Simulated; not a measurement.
# SnBi2: a trial structure relaxed

Where does SnBi2 go from the start given, CaC2 type (I4/mmm, No. 139)?

Computed with an electronic-structure code (DFT PBE, scalar-relativistic, plane waves, PAW, unless a step's input says otherwise).

## Step 1: The starting structure

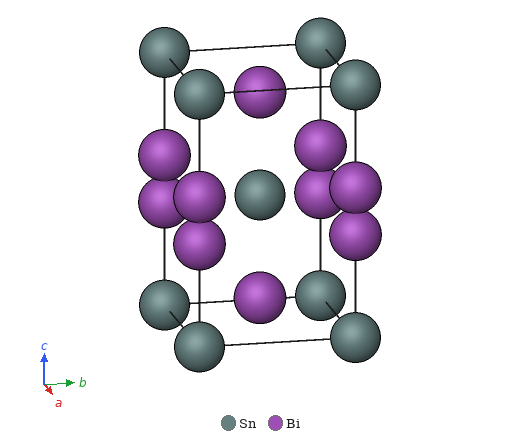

Start, viewed slightly off an axis; tin teal, bismuth purple. Atoms on the faces are drawn again on the opposite ones. The cell drawn here is the conventional one.

Coordinates:

```cif
data_structure
_symmetry_space_group_name_H-M 'P 1'
_symmetry_Int_Tables_number 1
_cell_length_a 5.2202
_cell_length_b 5.2202
_cell_length_c 5.2202
_cell_angle_alpha 124.999
_cell_angle_beta 124.999
_cell_angle_gamma 81.541
_cell_volume 91.88
loop_
_atom_site_label
_atom_site_type_symbol
_atom_site_fract_x
_atom_site_fract_y
_atom_site_fract_z
_atom_site_occupancy
Sn1 Sn 0.00000 0.00000 0.00000 1
Bi1 Bi 0.59300 0.59300 0.00000 1
Bi2 Bi 0.40700 0.40700 0.00000 1
```

## Step 2: A first look at the start

input.yaml

```yaml
crystal:
  lattice:
    - [-2.4104828696, 2.4104828696, 3.9534397708]
    - [2.4104828696, -2.4104828696, 3.9534397708]
    - [2.4104828696, 2.4104828696, -3.9534397708]
  atoms:
    - { symbol: Sn, position: [0.0, 0.0, 0.0] }
    - { symbol: Bi, position: [0.593, 0.593, 0.0] }
    - { symbol: Bi, position: [0.407, 0.407, 0.0] }
basis:
  ecutwfc: 420
kpoints:
  mp_grid: { grid: [6, 6, 6] }
hamiltonian:
  xc: pbe
scf:
  occupations: { method: gaussian, width: 0.1 }
  lower_state_search: "off"
output:
  forces: true
  stress: true
  eigenvalues: true
```

Run with:

```sh
dft run input.yaml --threads 1 --pin off --max-ram 2560MiB --backend cpu --events-out ev --progress --plain --runs-dir out
```

The program printed (excerpt; [...] marks lines left out):

```text
Warning: RAYON_NUM_THREADS=1 ignored (pool sized by the plan → 1); use --threads N
[...]
Pseudopotentials: kind: paw
Pseudopotential: Sn, paw, valence charge 14, recommended cutoff 420 eV (normal), Sn.paw
Pseudopotential: Bi, paw, valence charge 15, recommended cutoff 420 eV (normal), Bi.paw
Functional definition: PBE
[...]
Crystal: 3 atoms, lattice volume = 91.885 Å³
Basis set: ecut = 420 eV, 1809 PW (Γ), exchange–correlation on 72×72×72 points (8 copies of the dense FFT grid, shifted against one another)
Bands: 27, of which v1, the nominal top of the filled ones, is band 22 counted from 1 (21 counted from 0)
Symmetry: 16 space group operations
Space group: I4/mmm (ITA 139), of the structure as read, at distance tolerance 4.5e-5 Å
[...]
SCF iter   9: F=-30751.121149 eV  HF=-30751.121149 eV  |F-HF|=4.11e-10  |Δ(HF+E_count)|=   1.16e-7  Δρ=4.85e-6  dr2=3.12e-8  ethr=2.27e-10  ⟨swp⟩=13.4  Hψ=5218  notcnv=0
[...]
SCF converged after 9 iterations
Free energy (F): -30751.121149 eV
[...]
E sigma→0 (E₀):  -30751.118553 eV
Entropy (-TS):   -0.005192 eV (-1.731 meV/atom)
Fermi energy:    11.614703 eV
[...]
--- Forces (eV/Å), atoms counted from 1 ---
  atom   1  Sn     0.00000000    -0.00000000    -0.00000000
  atom   2  Bi     0.00000000     0.00000000   227.02284192
  atom   3  Bi    -0.00000000     0.00000000  -227.02284192
[...]
--- Stress (GPa, compression-positive) ---
        5.093415       0.000000       0.000000
        0.000000       5.093415      -0.000000
        0.000000      -0.000000     586.100411
  P = ⅓ Tr σ = 198.7624 GPa (1987.624 kbar)
--- Band table (eV; the first three rows and the last of 30) ---
[... band rows left out ...]
[...]
```

It took 6.3 s on 1 thread of Arm Neoverse V2, shared host; peak memory 0.38 GiB.

From the probe: pressure 198.8 GPa, largest force 227.02 eV/Å, gap on this mesh none (metal). Stress or forces are large, so a loose relaxation on a coarse mesh comes first.

[end of part 1 of 4]
